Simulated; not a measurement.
# Ring statistics of amorphous Si₃Ge₅

Amorphous Si₃Ge₅ at 4.12 g/cm³. The cell comes from a melt at 3500 K, run with Tersoff's potential (1989) and cooled to 300 K at 20 K/ps, then annealed at 800 K for 20 ps, and the energy was minimised. The density was set from the start.

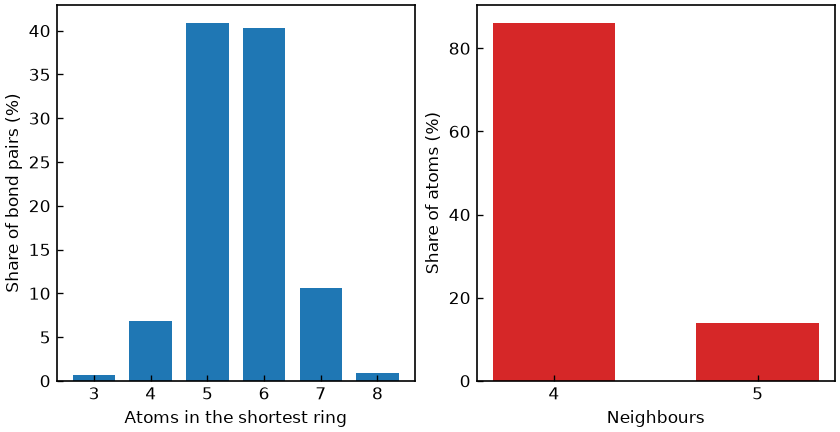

For every two bonds that meet at an atom, the left panel takes the smallest closed loop of bonds that runs through both. In crystalline silicon, germanium and diamond this is always a ring of six. Here 40 % of the pairs close in six atoms, 41 % in five and 11 % in seven. 86 % of the atoms have four neighbours and 14 % five. Odd rings can't occur in a diamond lattice, so they measure how far the network is from a crystal. Carefully made models of amorphous silicon and germanium hold more sixes than fives; so fast a quench doesn't get there.

Unless a measurement is named, the values are calculated.

The run (SCF, PBE, Si3Ge5, 72 atoms, k-mesh 1×1×1, cutoff 420 eV) took 22 s on 4 threads of Arm Neoverse V1, shared host.
